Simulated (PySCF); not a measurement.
**Al₂Cl₄H₂S₂: density, localisation and related maps**

```xyz
10

Al   -1.5433    0.0492   -0.3206
Cl   -2.3506   -1.8911   -0.4021
Cl   -2.6711    1.7832   -0.6264
S     0.3357    0.1400   -1.7278
Al    1.4939    0.4959    0.2857
Cl    2.1359    2.4863    0.3338
Cl    2.7617   -1.1503    0.6163
S    -0.3696    0.2715    1.7001
H     0.5374   -1.1993   -1.7283
H    -0.2054   -1.0621    1.8737
```

Geometry: PBE0-D3(BJ)/def2-SVP.

Computed with PBE0/pcSseg-1 Al:pcSseg-2, SCF density, gas phase, non-relativistic (PySCF 2.14.0).

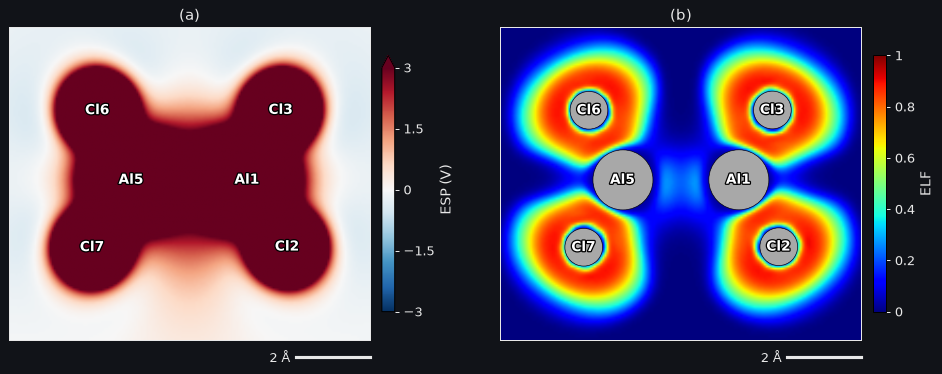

Figure 1. (a) molecular electrostatic potential; (b) electron localisation function on the plane of atoms Cl6, Al5 and Cl7. Grey discs cover the atomic cores in the ELF map.

What do the fields say about this system?

Atoms in the plane: Al and Cl. Al–Cl (2.09 Å): the ELF peaks at about 0.85 in the valence shell of Cl, 0.9 Å from its nucleus, and is about 0.85 at the midpoint. The ELF also peaks beside Cl7, Cl2, Cl3 and Cl6, away from the bonds: lone-pair regions. In this plane, outside the dense part of the molecule, the potential is most negative (−0.4 V) near Cl3 and Cl6.

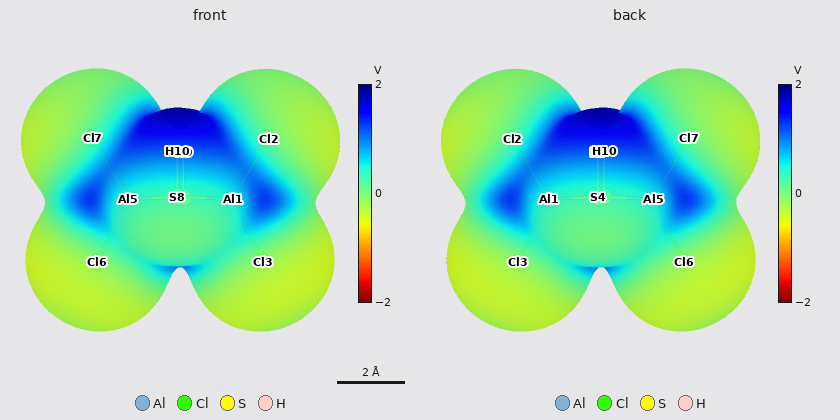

Figure 2. The electrostatic potential painted on the density surface at 0.001 e/bohr³, seen from the front and from behind; the colour scale runs from red (negative) to blue (positive).

Where is the surface potential most negative and most positive?

The most negative region (about −0.4 V) lies over Cl3 and Cl6, the most positive (about +1.8 V) over H9 and H10.

Run time: the PBE0/pcSseg-1 Al:pcSseg-2 NMR shielding run behind this (10 atoms in its input) took 2.1 min on one thread of Intel Xeon at 2.5 GHz, with a peak memory of 1.3 GiB. The host was shared with other jobs, which can slow a run.
